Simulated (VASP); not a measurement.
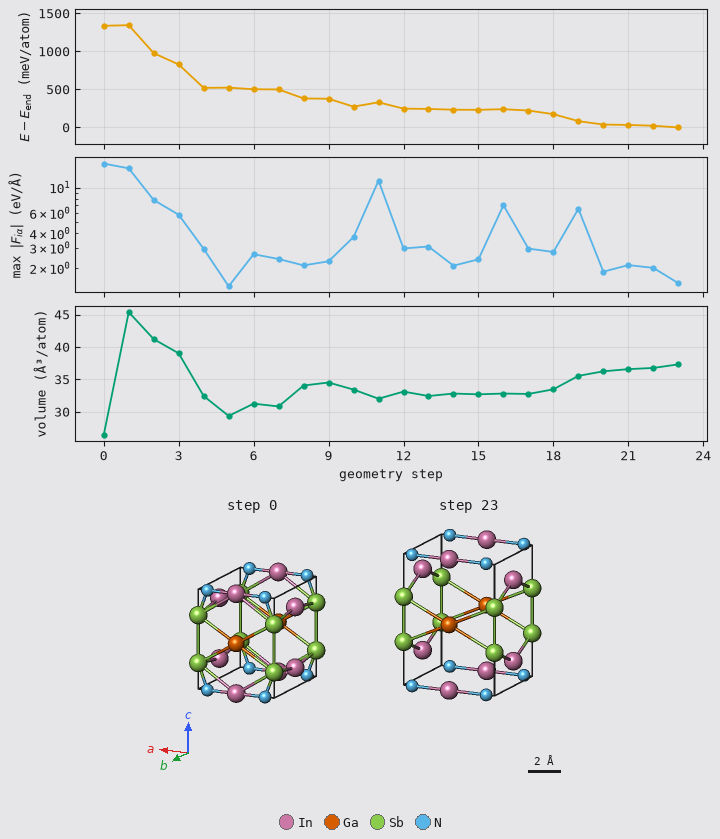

First and last geometry of a relaxation of crystalline In3GaSb2N2 (a generated structure, set up in Pmmm), with the history of the run. Style: ball-and-stick. Shown: the cell of the calculation, from a free direction.

The run lets cell and atoms move.

The calculation used Kohn-Sham DFT of a periodic cell, PBE, VASP PAW PBE potentials, recommended in VASP.

The input:
```
PREC = Normal
ENCUT = 520
EDIFF = 1E-4
ISMEAR = 0
SIGMA = 0.15
LREAL = F
LASPH = T
NELM = 60
ALGO = Fast
ISIF = 3
LWAVE = F
LCHARG = F
GGA = PE
IBRION = 2
NSW = 24
EDIFFG = -0.08
```

Command:
```bash
cat potpaw_PBE.64/In_d/POTCAR potpaw_PBE.64/Ga_d/POTCAR potpaw_PBE.64/Sb/POTCAR potpaw_PBE.64/N/POTCAR > POTCAR
mpirun -np 1 vasp_std > vasp.out
```

Q: Read the history and describe the run.

A: The relaxation stopped without meeting its thresholds, so the last structure isn't shown to be converged. After 23 geometry steps the energy has fallen by 1338 meV per atom. Largest force component: 16 eV/Å at the start, 1.5 eV/Å at the end. The pressure goes from 25.93 to −1.22 GPa. The largest moves relative to the cell, 0.59 Å, are those of Sb atoms. By element the largest moves are Sb 0.59 Å, N 0.18 Å, In 0.04 Å. Ga stays in place. The drawn cell changes as follows: a 5.324 → 6.367 Å (+19.6 %), b 6.105 → 5.474 Å (−10.3 %), c 6.514 → 8.567 Å (+31.5 %); the volume changes by +41.0 %. Among the contacts that change: In–Sb 3.155 → 4.248 Å, N–Sb 1.811 → 2.873 Å, In–In 2.546 → 3.260 Å, In–N 2.021 → 2.599 Å. Bonds break, among them: N–Sb (1.81 → 2.87 Å). Among the angles between lasting bonds that change: Sb–In–Sb 164.3° → 133.2°, In–Sb–In 164.3° → 133.2°, In–Sb–Sb 97.8° → 113.4°. The space group stays Pmmm (No. 47). At step 1 the optimiser overshot: the energy rose above the start, and later steps came back. The volume changes by over a tenth within one run on a fixed set of plane waves, so the end point should be relaxed again from the new cell.

Limits of the set-up: layers or molecules are held without a dispersion correction, so their spacing is unreliable.

Time and hardware: the PBE cell relaxation behind this (8 atoms in its input) lasted 9.9 min of wall time on one MPI rank of Intel Xeon 6975P-C (Granite Rapids). The host was shared with other jobs.
